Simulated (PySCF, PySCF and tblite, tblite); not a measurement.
# C₉H₁₀: conformers and averaged spectra

Which conformers does C₉H₁₀ (`c1ccc(C2CC2)cc1`) populate, and what do their averaged NMR parameters look like?

Programs: PySCF 2.14.0 with density-fitted response routines of our own, and tblite 0.8.0. All values are computed, except where a source is named. Atoms count from 0 throughout.

## 1. The starting structure

19 atoms, charge 0, multiplicity 1; geometry from: MMFF94s geometry.

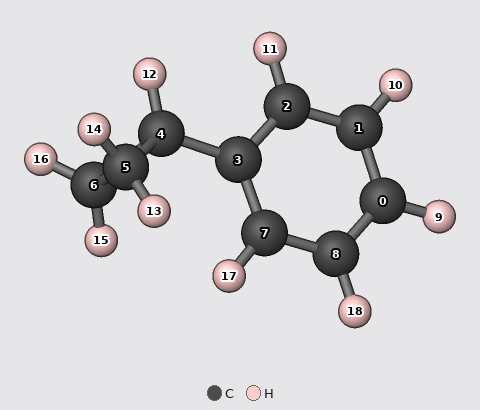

The starting geometry (carbon dark grey, hydrogen pink), atoms numbered.

## 2. GFN2-xTB relaxation, conformer 1

What the job is given:

```
{"job": {"xc": "GFN2-xTB", "basis": "xTB", "kind": "relax"}, "charge": 0, "multiplicity": 1}
C     -2.828600     0.119900    -0.257600
C     -2.400400    -0.430700     0.927800
C     -1.015700    -0.557900     1.192100
C     -0.058100    -0.115700     0.253400
C      1.417000    -0.278100     0.593200
C      2.423100     0.755400     0.143700
C      2.426900    -0.602000    -0.492600
C     -0.533000     0.441100    -0.931500
C     -1.903500     0.556100    -1.193800
H     -3.905300     0.216000    -0.451300
H     -3.116800    -0.781100     1.675300
H     -0.709200    -0.997800     2.133000
H      1.621300    -0.727900     1.565800
H      2.104200     1.600200    -0.449800
H      3.229600     1.004400     0.834700
H      2.094100    -0.691000    -1.505000
H      3.230800    -1.283600    -0.229300
H      0.159300     0.782100    -1.690300
H     -2.245300     0.999900    -2.125300
```

Launch:

```bash
> OMP_NUM_THREADS=1 python ens_run.py task.json out
```

The driver reads the study from task.json and runs its stages one after another.

Standard output:

```text
step      E/eV     max force
  0    -661.98514    1.456
  1    -662.03111    0.652
  2    -662.04981    0.431
  3    -662.06709    0.239
  4    -662.07318    0.192
  5    -662.07853    0.178
  6    -662.08261    0.185
  7    -662.08747    0.170
  8    -662.09039    0.110
  9    -662.09170    0.073
 10    -662.09235    0.065
 11    -662.09300    0.066
 12    -662.09365    0.050
 13    -662.09408    0.047
 14    -662.09433    0.041
 15    -662.09456    0.034
 16    -662.09456    0.034
 17    -662.09468    0.031
 18    -662.09485    0.024
 19    -662.09493    0.025
 20    -662.09508    0.026
 21    -662.09515    0.022
 22    -662.09527    0.024
 23    -662.09541    0.033
 24    -662.09556    0.037
 25    -662.09569    0.036
 26    -662.09579    0.031
 27    -662.09588    0.030
 28    -662.09597    0.030
 29    -662.09607    0.029
 30    -662.09615    0.030
 31    -662.09623    0.023
 32    -662.09629    0.017
 33    -662.09632    0.009
 34    -662.09633    0.008
 35    -662.09633    0.009
 36    -662.09634    0.006
 37    -662.09635    0.006
 38    -662.09635    0.004
 39    -662.09636    0.004
```

Gain 0.111 eV; displacement 0.05 Å root mean square.

**GFN2-xTB relaxation, conformer 2**

What the job is given:

```
{"job": {"xc": "GFN2-xTB", "basis": "xTB", "kind": "relax"}, "charge": 0, "multiplicity": 1}
C      2.816800     0.330500    -0.194600
C      1.974100     1.387200    -0.588500
C      0.613100     1.169300    -0.710400
C      0.024300    -0.074700    -0.470900
C     -1.459500    -0.311100    -0.618600
C     -2.449900     0.555800     0.120900
C     -2.267800    -0.875300     0.512400
C      0.892600    -1.121100    -0.080600
C      2.267400    -0.926200     0.053300
H      3.873500     0.492500    -0.084100
H      2.396300     2.363300    -0.778100
H     -0.033400     1.999200    -1.019000
H     -1.768900    -0.618500    -1.613700
H     -2.065600     1.311500     0.801900
H     -3.362600     0.845300    -0.384400
H     -1.778100    -1.081800     1.472200
H     -3.061800    -1.571300     0.276600
H      0.475200    -2.120800     0.105900
H      2.904300    -1.744500     0.354800
```

Standard output:

```text
step      E/eV     max force
  0    -661.95376    1.093
  1    -661.99193    0.587
  2    -662.00487    0.310
  3    -662.01614    0.241
  4    -662.02001    0.165
  5    -662.02278    0.146
  6    -662.02538    0.151
  7    -662.02870    0.155
  8    -662.03094    0.099
  9    -662.03195    0.066
 10    -662.03243    0.044
 11    -662.03284    0.049
 12    -662.03321    0.046
 13    -662.03347    0.037
 14    -662.03347    0.037
 15    -662.03357    0.030
 16    -662.03378    0.029
 17    -662.03386    0.031
 18    -662.03405    0.026
 19    -662.03414    0.026
 20    -662.03426    0.028
 21    -662.03438    0.031
 22    -662.03450    0.021
 23    -662.03456    0.015
 24    -662.03460    0.014
 25    -662.03463    0.017
 26    -662.03467    0.018
 27    -662.03471    0.014
 28    -662.03474    0.011
 29    -662.03475    0.007
 30    -662.03476    0.006
 31    -662.03477    0.005
 32    -662.03477    0.008
 33    -662.03478    0.009
 34    -662.03479    0.008
 35    -662.03480    0.009
 36    -662.03482    0.009
 37    -662.03483    0.009
 38    -662.03484    0.009
 39    -662.03486    0.009
 40    -662.03488    0.012
 41    -662.03490    0.015
 42    -662.03492    0.011
 43    -662.03493    0.007
 44    -662.03493    0.004
 45    -662.03494    0.004
```

The energy fell by 0.081 eV, and the atoms moved 0.04 Å (root mean square).

## 3. DFT optimisation, start 1: PBE0-D3(BJ)/def2-SVP

What the job is given:

```
{"job": {"kind": "geom", "xc": "PBE0", "basis": "def2-SVP", "d3": "d3bj", "grid": 1, "maxiter": 40}, "charge": 0, "multiplicity": 1}
C     -2.788617     0.122176    -0.257111
C     -2.357381    -0.434636     0.934496
C     -1.004904    -0.556657     1.194206
C     -0.056544    -0.125759     0.270771
C      1.380918    -0.272597     0.584501
C      2.385377     0.757421     0.136890
C      2.384544    -0.595416    -0.491994
C     -0.503493     0.432270    -0.923539
C     -1.855784     0.554597    -1.184005
H     -3.844437     0.218621    -0.462625
H     -3.077378    -0.775287     1.664618
H     -0.676188    -0.992810     2.127443
H      1.562039    -0.723253     1.553618
H      2.025252     1.595765    -0.439424
H      3.185793     1.011066     0.815395
H      2.023663    -0.694740    -1.504205
H      3.184320    -1.278493    -0.248697
H      0.206750     0.776489    -1.660881
H     -2.183735     0.990492    -2.116917
```

Standard output:

```text
step      E/eV     max force
  0     -9477.75253   0.5377
  1     -9477.80058   0.1124
  2     -9477.80099   0.0079
```

Wall time 34 s (1 thread of Arm Neoverse V2, shared host); peak memory 0.72 GiB.

Gain 0.048 eV; displacement 0.02 Å root mean square.

## 4. DFT optimisation, start 2: PBE0-D3(BJ)/def2-SVP

What the job is given:

```
{"job": {"kind": "geom", "xc": "PBE0", "basis": "def2-SVP", "d3": "d3bj", "grid": 1, "maxiter": 40}, "charge": 0, "multiplicity": 1}
C      2.769925     0.329403    -0.190223
C      1.945487     1.372965    -0.574831
C      0.584167     1.168132    -0.711310
C      0.030070    -0.082039    -0.464038
C     -1.434563    -0.305021    -0.620624
C     -2.410419     0.561095     0.118303
C     -2.233987    -0.874178     0.513222
C      0.865577    -1.124375    -0.081273
C      2.226894    -0.920112     0.055618
H      3.832781     0.489244    -0.083175
H      2.364791     2.349847    -0.768068
H     -0.059082     1.982613    -1.012901
H     -1.718561    -0.615507    -1.621492
H     -2.012805     1.316512     0.779493
H     -3.324302     0.852789    -0.377180
H     -1.718194    -1.080581     1.439114
H     -3.025913    -1.573490     0.290356
H      0.441950    -2.100321     0.108543
H      2.866380    -1.737727     0.355483
```

Standard output:

```text
step      E/eV     max force
  0     -9477.70789   0.5120
  1     -9477.75753   0.1227
  2     -9477.75816   0.0094
```

Run time: 35 s. Hardware: 1 thread of Arm Neoverse V2, shared host; peak memory 0.72 GiB.

Relaxing gained 0.050 eV and moved the atoms by 0.03 Å on average (rms).

## 5. Shieldings, conformer 1: WP04/pcSseg-1 in chloroform

What the job is given:

```
{"job": {"xc": "WP04", "basis": "pcSseg-1", "solvent": "chloroform", "kind": "nmr", "pop": true}, "charge": 0, "multiplicity": 1}
C     -2.809160     0.120172    -0.260782
C     -2.371222    -0.442699     0.936072
C     -1.007576    -0.560386     1.197763
C     -0.051852    -0.120421     0.273829
C      1.393816    -0.265910     0.587021
C      2.404287     0.755847     0.131603
C      2.397880    -0.601822    -0.486728
C     -0.506952     0.444487    -0.926262
C     -1.868675     0.563369    -1.190401
H     -3.877446     0.213899    -0.469255
H     -3.096354    -0.794386     1.674244
H     -0.672788    -1.003834     2.139516
H      1.582119    -0.713767     1.567077
H      2.030200     1.598205    -0.457230
H      3.212597     1.014867     0.820516
H      2.017629    -0.706966    -1.506862
H      3.201786    -1.297992    -0.233485
H      0.210700     0.799284    -1.671162
H     -2.198793     1.007304    -2.132932
```

Standard output:

```text
coarse grid: 15976 points
cycle   1  E = -357.5208384972  dE =  1.211e+00  |g| = 6.495e-01  |ddm| = 4.315e+00
cycle   2  E = -357.4946620479  dE =  2.618e-02  |g| = 7.314e-01  |ddm| = 1.480e+00
cycle   3  E = -357.6390924398  dE = -1.444e-01  |g| = 5.264e-02  |ddm| = 7.675e-01
cycle   4  E = -357.6395351682  dE = -4.427e-04  |g| = 2.725e-02  |ddm| = 7.449e-02
cycle   5  E = -357.6397102436  dE = -1.751e-04  |g| = 9.119e-03  |ddm| = 3.444e-02
cycle   6  E = -357.6397284022  dE = -1.816e-05  |g| = 3.721e-03  |ddm| = 9.931e-03
cycle   7  E = -357.6397322718  dE = -3.870e-06  |g| = 3.571e-04  |ddm| = 3.603e-03
final grid: 154592 points
cycle   8  E = -357.7226697819  dE = -7.575e-05  |g| = 8.698e-03  |ddm| = 6.799e-02
cycle   9  E = -357.7226639288  dE =  5.853e-06  |g| = 9.998e-03  |ddm| = 1.917e-02
cycle  10  E = -357.7226903809  dE = -2.645e-05  |g| = 8.919e-04  |ddm| = 1.020e-02
cycle  11  E = -357.7226905354  dE = -1.545e-07  |g| = 4.855e-04  |ddm| = 1.322e-03
cycle  12  E = -357.7226905992  dE = -6.380e-08  |g| = 1.100e-04  |ddm| = 4.863e-04
cycle  13  E = -357.7226906019  dE = -2.764e-09  |g| = 4.307e-05  |ddm| = 1.340e-04
cycle  14  E = -357.7226906024  dE = -4.716e-10  |g| = 6.634e-06  |ddm| = 4.449e-05
converged SCF energy = -357.7226906024

GIAO shielding tensors (ppm)
atom      isotropic    diamagn.    paramagn.     s11        s22        s33       span
  0 C       42.165     254.371    -212.206    -66.177     29.770    162.901    229.078
  1 C       39.522     254.478    -214.956    -71.034     27.755    161.843    232.877
  2 C       38.681     252.760    -214.078    -69.871     37.041    148.875    218.746
  3 C       20.908     256.865    -235.957    -69.922    -23.657    156.303    226.225
  4 C      153.510     247.273     -93.762    120.039    132.480    208.012     87.973
  5 C      157.557     255.840     -98.283    123.111    157.367    192.193     69.082
  6 C      157.158     255.798     -98.640    121.906    157.403    192.164     70.258
  7 C       45.952     255.549    -209.597    -61.314     32.269    166.900    228.214
  8 C       38.763     253.948    -215.185    -73.582     27.148    162.724    236.306
  9 H       24.505      28.908      -4.403     21.270     25.247     27.000      5.730
 10 H       24.410      29.571      -5.161     21.101     24.856     27.272      6.171
 11 H       24.313      33.702      -9.389     20.743     23.026     29.170      8.427
 12 H       29.912      33.128      -3.216     22.236     29.267     38.235     15.999
 13 H       30.769      32.837      -2.067     25.021     29.740     37.548     12.527
 14 H       30.461      29.376       1.084     24.846     26.883     39.653     14.808
 15 H       30.816      32.823      -2.007     25.100     29.810     37.538     12.438
 16 H       30.461      29.405       1.056     24.872     26.864     39.647     14.775
 17 H       25.028      35.294     -10.266     20.448     22.720     31.917     11.469
 18 H       24.415      30.489      -6.074     20.955     24.594     27.694      6.739
```

It took 26 s on 1 thread of Arm Neoverse V2, shared host; peak memory 1.1 GiB.

This run: HOMO -7.82 eV, LUMO -2.27 eV; dipole 0.68 D.

## 6. Single-point energy, conformer 1: CAM-B3LYP/def2-SVPD in chloroform

Changed since step 5:

```diff
@@ -1,2 +1,2 @@
-{"job": {"xc": "WP04", "basis": "pcSseg-1", "solvent": "chloroform", "kind": "nmr", "pop": true}, "charge": 0, "multiplicity": 1}
+{"job": {"xc": "CAM-B3LYP", "basis": "def2-SVPD", "solvent": "chloroform", "kind": "sp"}, "charge": 0, "multiplicity": 1}
 C     -2.809160     0.120172    -0.260782
```

Standard output:

```text
coarse grid: 15976 points
cycle   1  E = -348.4062917936  dE =  1.702e+00  |g| = 2.935e-01  |ddm| = 2.482e+01
cycle   2  E = -348.4261927997  dE = -1.990e-02  |g| = 1.858e-01  |ddm| = 3.326e+00
cycle   3  E = -348.4350639134  dE = -8.871e-03  |g| = 3.932e-02  |ddm| = 8.157e-01
cycle   4  E = -348.4354419054  dE = -3.780e-04  |g| = 1.431e-02  |ddm| = 2.696e-01
cycle   5  E = -348.4354945492  dE = -5.264e-05  |g| = 3.121e-03  |ddm| = 6.311e-02
cycle   6  E = -348.4354972134  dE = -2.664e-06  |g| = 6.562e-04  |ddm| = 1.232e-02
final grid: 154592 points
cycle   7  E = -348.5104238169  dE = -4.560e-05  |g| = 3.608e-03  |ddm| = 2.564e-01
cycle   8  E = -348.5104251785  dE = -1.362e-06  |g| = 3.043e-03  |ddm| = 3.354e-02
cycle   9  E = -348.5104275880  dE = -2.409e-06  |g| = 2.553e-04  |ddm| = 1.048e-02
cycle  10  E = -348.5104275982  dE = -1.020e-08  |g| = 2.046e-04  |ddm| = 1.870e-03
cycle  11  E = -348.5104276094  dE = -1.127e-08  |g| = 2.806e-05  |ddm| = 9.648e-04
cycle  12  E = -348.5104276096  dE = -2.228e-10  |g| = 1.072e-05  |ddm| = 1.922e-04
converged SCF energy = -348.5104276096
```

Run time: 21 s. Hardware: 1 thread of Arm Neoverse V2, shared host; peak memory 1.3 GiB.

In short: HOMO -7.87 eV, LUMO 0.81 eV; dipole 0.70 D.

## 7. Shieldings, conformer 2: WP04/pcSseg-1 in chloroform

What the job is given:

```
{"job": {"xc": "WP04", "basis": "pcSseg-1", "solvent": "chloroform", "kind": "nmr", "pop": false}, "charge": 0, "multiplicity": 1}
C      2.798700     0.328466    -0.205900
C      1.965163     1.381306    -0.581253
C      0.591655     1.177952    -0.699690
C      0.027813    -0.077949    -0.446442
C     -1.440655    -0.302768    -0.606274
C     -2.436302     0.558547     0.113866
C     -2.259166    -0.877404     0.512597
C      0.875190    -1.126526    -0.069852
C      2.249182    -0.927300     0.049644
H      3.875469     0.487373    -0.109434
H      2.387600     2.369458    -0.780461
H     -0.061160     2.005160    -0.991029
H     -1.733220    -0.619034    -1.615328
H     -2.043886     1.322776     0.790694
H     -3.350051     0.847540    -0.411387
H     -1.747044    -1.079522     1.457607
H     -3.049204    -1.591013     0.265938
H      0.444979    -2.110690     0.134253
H      2.895133    -1.757124     0.347470
```

Standard output:

```text
coarse grid: 15976 points
cycle   1  E = -357.5180157637  dE =  1.204e+00  |g| = 6.511e-01  |ddm| = 4.315e+00
cycle   2  E = -357.4910867081  dE =  2.693e-02  |g| = 7.347e-01  |ddm| = 1.491e+00
cycle   3  E = -357.6369900174  dE = -1.459e-01  |g| = 4.898e-02  |ddm| = 7.827e-01
cycle   4  E = -357.6374147306  dE = -4.247e-04  |g| = 2.119e-02  |ddm| = 5.949e-02
cycle   5  E = -357.6375181410  dE = -1.034e-04  |g| = 7.445e-03  |ddm| = 2.771e-02
cycle   6  E = -357.6375314143  dE = -1.327e-05  |g| = 1.382e-03  |ddm| = 7.041e-03
cycle   7  E = -357.6375318532  dE = -4.389e-07  |g| = 3.670e-04  |ddm| = 1.435e-03
final grid: 154592 points
cycle   8  E = -357.7211897965  dE = -7.104e-05  |g| = 8.479e-03  |ddm| = 5.842e-02
cycle   9  E = -357.7211843829  dE =  5.414e-06  |g| = 9.724e-03  |ddm| = 1.968e-02
cycle  10  E = -357.7212096168  dE = -2.523e-05  |g| = 6.906e-04  |ddm| = 1.038e-02
cycle  11  E = -357.7212096982  dE = -8.140e-08  |g| = 3.949e-04  |ddm| = 9.650e-04
cycle  12  E = -357.7212097360  dE = -3.775e-08  |g| = 1.070e-04  |ddm| = 4.027e-04
cycle  13  E = -357.7212097385  dE = -2.498e-09  |g| = 4.703e-05  |ddm| = 1.378e-04
cycle  14  E = -357.7212097390  dE = -5.866e-10  |g| = 6.983e-06  |ddm| = 4.724e-05
converged SCF energy = -357.7212097390

GIAO shielding tensors (ppm)
atom      isotropic    diamagn.    paramagn.     s11        s22        s33       span
  0 C       40.822     254.168    -213.346    -67.862     26.918    163.408    231.271
  1 C       39.335     254.735    -215.401    -71.363     27.234    162.133    233.496
  2 C       36.097     252.670    -216.572    -71.129     26.076    153.345    224.474
  3 C       22.377     258.727    -236.350    -73.489    -14.242    154.863    228.352
  4 C      153.267     249.675     -96.407    116.708    142.445    200.649     83.941
  5 C      164.079     255.671     -91.592    134.594    159.129    198.513     63.920
  6 C      164.048     255.421     -91.374    134.570    159.088    198.485     63.915
  7 C       36.062     252.852    -216.790    -71.182     26.035    153.332    224.514
  8 C       39.329     254.784    -215.455    -71.383     27.235    162.136    233.519
  9 H       24.426      28.910      -4.484     21.133     25.128     27.016      5.883
 10 H       24.358      30.014      -5.656     20.935     24.728     27.410      6.475
 11 H       24.267      34.044      -9.777     20.196     22.555     30.050      9.854
 12 H       29.610      30.752      -1.141     24.314     26.835     37.682     13.368
 13 H       30.967      33.237      -2.270     26.067     29.026     37.807     11.739
 14 H       30.698      29.380       1.319     25.466     26.964     39.665     14.199
 15 H       30.974      33.241      -2.266     26.086     29.034     37.802     11.717
 16 H       30.698      29.417       1.280     25.474     26.957     39.662     14.189
 17 H       24.264      34.185      -9.921     20.197     22.551     30.045      9.848
 18 H       24.356      30.155      -5.799     20.937     24.725     27.407      6.470
```

Run time: 24 s. Hardware: 1 thread of Arm Neoverse V2, shared host; peak memory 1.2 GiB.

This run: HOMO -8.10 eV, LUMO -2.28 eV; dipole 0.37 D.

## 8. Single-point energy, conformer 2: CAM-B3LYP/def2-SVPD in chloroform

Changed since step 7:

```diff
@@ -1,2 +1,2 @@
-{"job": {"xc": "WP04", "basis": "pcSseg-1", "solvent": "chloroform", "kind": "nmr", "pop": false}, "charge": 0, "multiplicity": 1}
+{"job": {"xc": "CAM-B3LYP", "basis": "def2-SVPD", "solvent": "chloroform", "kind": "sp"}, "charge": 0, "multiplicity": 1}
 C      2.798700     0.328466    -0.205900
```

Standard output:

```text
coarse grid: 15976 points
cycle   1  E = -348.4044533942  dE =  1.687e+00  |g| = 2.936e-01  |ddm| = 2.088e+01
cycle   2  E = -348.4240845364  dE = -1.963e-02  |g| = 1.876e-01  |ddm| = 2.987e+00
cycle   3  E = -348.4331329002  dE = -9.048e-03  |g| = 3.820e-02  |ddm| = 7.814e-01
cycle   4  E = -348.4335020144  dE = -3.691e-04  |g| = 1.214e-02  |ddm| = 2.479e-01
cycle   5  E = -348.4335386665  dE = -3.665e-05  |g| = 3.166e-03  |ddm| = 5.340e-02
cycle   6  E = -348.4335413036  dE = -2.637e-06  |g| = 7.135e-04  |ddm| = 1.153e-02
final grid: 154592 points
cycle   7  E = -348.5086730766  dE = -4.362e-05  |g| = 3.489e-03  |ddm| = 2.171e-01
cycle   8  E = -348.5086742710  dE = -1.194e-06  |g| = 2.976e-03  |ddm| = 2.640e-02
cycle   9  E = -348.5086765920  dE = -2.321e-06  |g| = 2.670e-04  |ddm| = 1.099e-02
cycle  10  E = -348.5086766022  dE = -1.018e-08  |g| = 2.120e-04  |ddm| = 1.657e-03
cycle  11  E = -348.5086766142  dE = -1.209e-08  |g| = 2.645e-05  |ddm| = 7.557e-04
cycle  12  E = -348.5086766144  dE = -1.927e-10  |g| = 9.021e-06  |ddm| = 1.365e-04
converged SCF energy = -348.5086766144
```

Run time: 22 s. Hardware: 1 thread of Arm Neoverse V2, shared host; peak memory 1.3 GiB.

This run: HOMO -8.19 eV, LUMO 0.80 eV; dipole 0.38 D.

(Part 1 of 3 ends here.)
